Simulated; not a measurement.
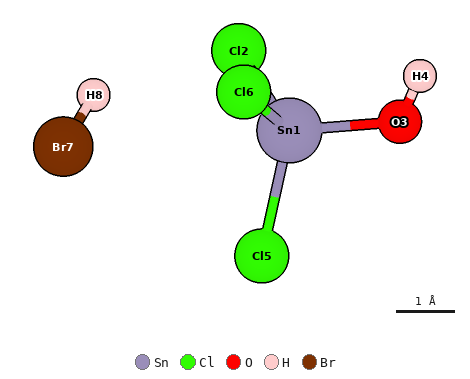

Fig. 1: The input geometry (ball-and-stick view, seen at a tilt; atoms are numbered from 1 in the order of the input). Sticks mark near contacts. Bond lengths as drawn: Br–H 1.42 Å, Cl–Sn 2.30 to 2.33 Å, H–O 0.96 Å and O–Sn 1.94 Å.

## Nudged elastic band of SnH2BrCl3O

SnH2BrCl3O, computed with RKS BHLYP-D4/def2-SVP.

One setting was made poor on purpose. It belongs to a series of runs on one base structure; here: band between the two ends. Figures and captions count atoms from 1; the log counts them from 0 in places.

## Input
```yaml
crystal:
  periodic: [false, false, false]
  atoms:
    - { symbol: Sn, position_ang: [0.202687, -0.036137, -0.093513] }
    - { symbol: Cl, position_ang: [0.298435, -0.060532, 2.233595] }
    - { symbol: O, position_ang: [2.015182, -0.028185, -0.792239] }
    - { symbol: H, position_ang: [2.472108, -0.867632, -0.74474] }
    - { symbol: Cl, position_ang: [-0.785049, 1.905364, -0.831956] }
    - { symbol: Cl, position_ang: [-0.897259, -1.940715, -0.80828] }
    - { symbol: Br, position_ang: [-3.439444, 0.049655, 1.488673] }
    - { symbol: H, position_ang: [-2.406361, 0.026082, 2.457561] }
basis:
  gaussian: { orbitals: def2-SVP }
hamiltonian:
  xc: { name: BHLYP }
  dispersion: d4
neb:
  order_check: false
  images: 5
  f_tol: 0.5
  max_iterations: 60
  final_atoms:
    - { symbol: Sn, position_ang: [-0.64726834, -0.32093041, -0.67312606] }
    - { symbol: Cl, position_ang: [0.50003539, 0.88985795, 2.73271416] }
    - { symbol: O, position_ang: [1.09236406, -0.87752458, -0.02471868] }
    - { symbol: H, position_ang: [1.32278123, -0.47361747, 0.8155822] }
    - { symbol: Cl, position_ang: [-0.72533953, 1.94031476, -1.16670316] }
    - { symbol: Cl, position_ang: [-1.05415349, -1.53779824, -2.59196985] }
    - { symbol: Br, position_ang: [-2.42137318, -0.81995901, 0.98212455] }
    - { symbol: H, position_ang: [-0.60674713, 0.24755701, 2.83519783] }
  initial_path:
    images:
      - { positions_ang: [[0.202687, -0.036137, -0.093513], [0.298435, -0.060532, 2.233595], [2.015182, -0.028185, -0.792239], [2.472108, -0.867632, -0.74474], [-0.785049, 1.905364, -0.831956], [-0.897259, -1.940715, -0.80828], [-3.439444, 0.049655, 1.488673], [-2.406361, 0.026082, 2.457561]] }
      - { positions_ang: [[0.13682543, -0.02377167, -0.06072942], [0.18728924, -0.04148328, 2.41057764], [1.9643513, -0.01737721, -0.73513667], [2.37534939, -0.89418494, -0.7412949], [-0.8969183, 1.92605448, -0.82497458], [-0.9700978, -1.94906225, -0.81123106], [-3.20977861, 0.03183098, 1.28450979], [-2.12672165, 0.01589389, 2.38738019]] }
      - { positions_ang: [[0.07096386, -0.01140634, -0.02794584], [0.07614348, -0.02243456, 2.58756029], [1.91352059, -0.00656942, -0.67803433], [2.27859079, -0.92073788, -0.73784979], [-1.00878761, 1.94674496, -0.81799317], [-1.04293659, -1.95740951, -0.81418211], [-2.98011321, 0.01400696, 1.08034658], [-1.8470823, 0.00570578, 2.31719938]] }
      - { positions_ang: [[0.00510229, 0.00095899, 0.00483774], [-0.03500228, -0.00338585, 2.76454293], [1.86268989, 0.00423838, -0.620932], [2.18183218, -0.94729082, -0.73440469], [-1.12065691, 1.96743544, -0.81101175], [-1.11577539, -1.96575676, -0.81713317], [-2.75044782, -0.00381707, 0.87618337], [-1.56744296, -0.00448232, 2.24701857]] }
      - { positions_ang: [[-0.21235458, -0.10633747, -0.22115019], [0.14334361, 0.29436208, 2.75393334], [1.60591461, -0.28968261, -0.42219422], [1.89548186, -0.7893997, -0.21774239], [-0.98888445, 1.95839521, -0.92957556], [-1.09523476, -1.82310392, -1.4087454], [-2.64075627, -0.27586438, 0.9114971], [-1.24721101, 0.07953079, 2.44307833]] }
      - { positions_ang: [[-0.42981146, -0.21363394, -0.44713813], [0.3216895, 0.59211002, 2.74332375], [1.34913933, -0.58360359, -0.22345645], [1.60913154, -0.63150859, 0.2989199], [-0.85711199, 1.94935499, -1.04813936], [-1.07469412, -1.68045108, -2.00035762], [-2.53106473, -0.5479117, 0.94681082], [-0.92697907, 0.1635439, 2.63913808]] }
      - { positions_ang: [[-0.64726834, -0.32093041, -0.67312606], [0.50003539, 0.88985795, 2.73271416], [1.09236406, -0.87752458, -0.02471868], [1.32278123, -0.47361747, 0.8155822], [-0.72533953, 1.94031476, -1.16670316], [-1.05415349, -1.53779824, -2.59196985], [-2.42137318, -0.81995901, 0.98212455], [-0.60674713, 0.24755701, 2.83519783]] }
```

Run on 4 threads of Arm Neoverse V1, 24 GiB of memory available, shared host.

Command:
```bash
dft run input.yaml --threads 4 --pin off --max-ram 5120MiB --backend cpu --events-out ev --progress --plain --runs-dir out
```

## Output
```
Engine: dft, aarch64-unknown-linux-gnu
Functional definition: BHLYP
  parameter a = 0.5
  exchange = (1 - a)*b88_x + a*exact_x
  correlation = lyp_c
1455 factors; integrals over basis functions are off by at most 2.7e-4 eV
mean field evaluation 1: about -115499.2756 eV, gradient 4.8e1 eV
mean field evaluation 2: about -115494.9315 eV, gradient 6.8e1 eV
mean field evaluation 4: about -115503.9372 eV, gradient 2.4e0 eV
mean field evaluation 8: about -115504.0478 eV, gradient 1.1e-1 eV
mean field evaluation 16: about -115504.0479 eV, gradient 3.6e-5 eV
mean field -115504.04786048 eV, -4244.6954674171 hartree, gradient 3.6e-5 eV, S^2 0.000000; 0 other end points of the search recorded, 0 dependent functions left out
the calculation of the forces begins
reference -115504.04805883 eV, -4244.6954747062 hartree; 59, 59 occupied and 77, 77 virtual orbitals, 1455 factors
1459 factors; integrals over basis functions are off by at most 7.2e-4 eV
mean field evaluation 32: about -115504.2998 eV, gradient 1.7e-4 eV
mean field -115504.29979461 eV, -4244.7047258256 hartree, gradient 3.0e-5 eV, S^2 0.000000; 0 other end points of the search recorded, 0 dependent functions left out
[... from here on the field's lines of each further geometry are left out, up to the last ...]
NEB iter   1: max|band force component| = 8.399e1 eV/Å  barrier→ = 11.0519 eV  barrier← = 11.3036 eV  Δτ_max = 0.2000 Å  (207 SCF iters)
NEB iter   2: max|band force component| = 2.092e1 eV/Å  barrier→ = 2.9657 eV  barrier← = 3.2173 eV  Δτ_max = 0.2000 Å  (168 SCF iters)
NEB iter   3: max|band force component| = 1.094e1 eV/Å  barrier→ = 1.4113 eV  barrier← = 1.6629 eV  Δτ_max = 0.2000 Å  (169 SCF iters)
NEB iter   4: max|band force component| = 3.319e0 eV/Å  barrier→ = 0.8556 eV  barrier← = 1.1072 eV  Δτ_max = 0.2000 Å  (170 SCF iters)
NEB iter   5: max|band force component| = 3.262e0 eV/Å  barrier→ = 0.9165 eV  barrier← = 1.1682 eV  Δτ_max = 0.1977 Å  (167 SCF iters)
NEB iter   6: max|band force component| = 2.348e0 eV/Å  barrier→ = 1.0120 eV  barrier← = 1.2636 eV  Δτ_max = 0.1639 Å  (168 SCF iters)
NEB iter   7: max|band force component| = 1.909e0 eV/Å  barrier→ = 0.9869 eV  barrier← = 1.2386 eV  Δτ_max = 0.1981 Å  (170 SCF iters)
NEB iter   8: max|band force component| = 1.387e0 eV/Å  barrier→ = 0.9005 eV  barrier← = 1.1522 eV  Δτ_max = 0.2000 Å  (167 SCF iters)
the calculation of the forces begins
reference -115504.18234266 eV, -4244.7004095462 hartree; 59, 59 occupied and 77, 77 virtual orbitals, 1460 factors
1459 factors; integrals over basis functions are off by at most 9.1e-4 eV
mean field -115503.12490345 eV, -4244.6615493719 hartree, gradient 2.7e-5 eV, S^2 0.000000; 1 other end points of the search recorded, 0 dependent functions left out
the calculation of the forces begins
reference -115503.12508795 eV, -4244.6615561520 hartree; 59, 59 occupied and 77, 77 virtual orbitals, 1459 factors
NEB iter   9: max|band force component| = 4.895e-1 eV/Å  barrier→ = 0.8764 eV  barrier← = 1.1281 eV  CI = image 2  Δτ_max = 0.0000 Å  (315 SCF iters)
```

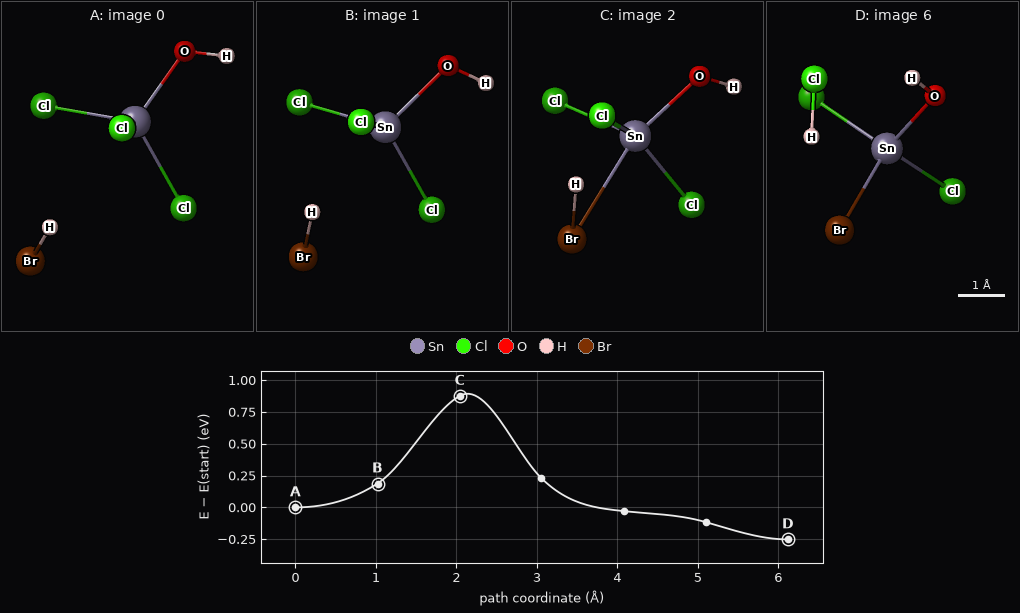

Fig. 2: Images of the last band (counted from 0; ball-and-stick, seen at a tilt) above the energy along the path; the line is a cubic interpolation that uses the forces. The highest image is number 2, 0.876 eV above the start and 1.128 eV above the end (the climbing image); the end lies 0.252 eV below the start. The path is 6.12 Å long. The band converged in 9 iterations.

```
Total energy: -115503.67724130 eV, -4244.6818474136 hartree
Atom 0 at    -0.220347    -0.021285     0.009959 Å, force     0.132449    -0.048701     0.096781 eV/Å
Atom 1 at     0.052348     0.551842     2.432429 Å, force     0.347082     0.029546    -0.170421 eV/Å
Atom 2 at     1.703704    -0.344206    -0.082097 Å, force    -0.100745     0.181345     0.145479 eV/Å
Atom 3 at     1.898091    -1.010914    -0.737074 Å, force     0.089495    -0.114822    -0.156637 eV/Å
Atom 4 at    -0.859435     1.990579    -0.919096 Å, force     0.039592     0.068906    -0.021378 eV/Å
Atom 5 at    -0.867023    -1.774266    -1.404295 Å, force    -0.016932    -0.023399     0.017699 eV/Å
Atom 6 at    -2.704061    -0.445925     1.332266 Å, force     0.037046     0.031266     0.141604 eV/Å
Atom 7 at    -1.542978     0.102075     2.277008 Å, force    -0.527987    -0.124140    -0.053128 eV/Å
Dipole moment:    -0.088423    -0.177382     0.106031 e Å
this run last wrote the band of iteration 9 to [file]
```

## The last band as extended XYZ (Å, eV, eV/Å)
```
8
Properties=species:S:1:pos:R:3:forces:R:3 image=0 energy=-115504.55348
Sn    0.2027   -0.0361   -0.0935    0.0039  -0.0001   0.0100
Cl    0.2984   -0.0605    2.2336   -0.0026   0.0007   0.0047
O     2.0152   -0.0282   -0.7922   -0.0050   0.0129  -0.0072
H     2.4721   -0.8676   -0.7447    0.0068  -0.0143  -0.0002
Cl   -0.7850    1.9054   -0.8320   -0.0029  -0.0034  -0.0038
Cl   -0.8973   -1.9407   -0.8083   -0.0001   0.0041  -0.0047
Br   -3.4394    0.0497    1.4887    0.0050   0.0002   0.0019
H    -2.4064    0.0261    2.4576   -0.0050  -0.0001  -0.0006
8
Properties=species:S:1:pos:R:3:forces:R:3 image=1 energy=-115504.36573
Sn    0.0755    0.0618   -0.0208    0.2492   0.0092  -0.0635
Cl    0.1944    0.3528    2.3024    0.0940  -0.0940  -0.0374
O     1.9614   -0.1943   -0.4322   -0.0747   0.1642  -0.0103
H     2.1144   -1.0696   -0.7824    0.1320  -0.1052  -0.1349
Cl   -0.7975    1.9979   -0.9076    0.0247   0.0494  -0.0230
Cl   -0.9107   -1.7694   -1.0530    0.0161  -0.0320   0.1637
Br   -3.1162   -0.3422    1.4515   -0.0731   0.0860   0.1943
H    -2.0609    0.0109    2.3512   -0.3681  -0.0776  -0.0888
8
Properties=species:S:1:pos:R:3:forces:R:3 image=2 energy=-115503.67706
Sn   -0.2203   -0.0213    0.0100    0.1324  -0.0487   0.0968
Cl    0.0523    0.5518    2.4324    0.3471   0.0295  -0.1704
O     1.7037   -0.3442   -0.0821   -0.1007   0.1813   0.1455
H     1.8981   -1.0109   -0.7371    0.0895  -0.1148  -0.1566
Cl   -0.8594    1.9906   -0.9191    0.0396   0.0689  -0.0214
Cl   -0.8670   -1.7743   -1.4043   -0.0169  -0.0234   0.0177
Br   -2.7041   -0.4459    1.3323    0.0370   0.0313   0.1416
H    -1.5430    0.1021    2.2770   -0.5280  -0.1241  -0.0531
8
Properties=species:S:1:pos:R:3:forces:R:3 image=3 energy=-115504.32381
Sn   -0.4596   -0.1237   -0.2328   -0.6026   0.0532  -0.0738
Cl    0.1139    0.5867    2.7688   -0.4566  -0.0368  -0.0361
O     1.4525   -0.3639    0.0772    0.0227  -0.4655  -0.3353
H     1.7879   -0.9863   -0.5898   -0.1611   0.3850   0.4647
Cl   -0.8484    2.0111   -1.0696    0.1184  -0.1441   0.1022
Cl   -0.8548   -1.7483   -1.8657    0.0997   0.0389  -0.1199
Br   -2.5818   -0.5622    1.1090    0.3178  -0.0837  -0.2907
H    -1.1495    0.2345    2.7120    0.6618   0.2531   0.2891
8
Properties=species:S:1:pos:R:3:forces:R:3 image=4 energy=-115504.58248
Sn   -0.5987   -0.1256   -0.5626    0.1145  -0.0420  -0.0516
Cl    0.2745    0.6498    3.0437   -0.0321   0.0267   0.0178
O     1.2588   -0.2659    0.0086   -0.1744  -0.0644   0.0236
H     1.6419   -1.1267   -0.1683   -0.0116   0.0306   0.0154
Cl   -0.8859    2.0216   -1.3592    0.0015   0.0088  -0.0043
Cl   -0.8416   -1.7255   -2.2343   -0.0013   0.0378  -0.0597
Br   -2.4659   -0.6020    0.9832    0.0561  -0.0301   0.0291
H    -0.9229    0.2223    3.1980    0.0473   0.0328   0.0297
8
Properties=species:S:1:pos:R:3:forces:R:3 image=5 energy=-115504.66922
Sn   -0.6353   -0.1787   -0.7308    0.2448   0.0224  -0.0415
Cl    0.4986    0.5757    3.0644   -0.0030  -0.0321  -0.0432
O     1.2362   -0.4023   -0.2359   -0.3154   0.0816  -0.1557
H     1.3761   -0.8300    0.6042    0.0564  -0.0163   0.3225
Cl   -0.9050    1.9851   -1.4983    0.0001  -0.0373  -0.0002
Cl   -1.0225   -1.7112   -2.4184   -0.0681  -0.0038  -0.1101
Br   -2.3547   -0.6170    0.9904    0.0338  -0.0281   0.0422
H    -0.7331    0.2264    3.1334    0.0515   0.0136  -0.0140
8
Properties=species:S:1:pos:R:3:forces:R:3 image=6 energy=-115504.80515
Sn   -0.6473   -0.3209   -0.6731   -0.0036   0.0004  -0.0009
Cl    0.5000    0.8899    2.7327    0.0015   0.0018  -0.0020
O     1.0924   -0.8775   -0.0247    0.0041   0.0056   0.0140
H     1.3228   -0.4736    0.8156   -0.0051  -0.0051  -0.0107
Cl   -0.7253    1.9403   -1.1667    0.0020   0.0000   0.0030
Cl   -1.0542   -1.5378   -2.5920   -0.0008  -0.0011  -0.0021
Br   -2.4214   -0.8200    0.9821    0.0028  -0.0010  -0.0003
H    -0.6067    0.2476    2.8352   -0.0009  -0.0007  -0.0009
```

## Results in brief

- outcome: converged
- highest image above the start: 0.876 eV
- highest image above the end: 1.128 eV
- wall time: 3.2 min (CPU time 12 min)
- peak memory: 0.48 GiB

## Remarks

A deliberately poor setting: loose force. Whether the highest image is a saddle point, and of what order, was not checked.
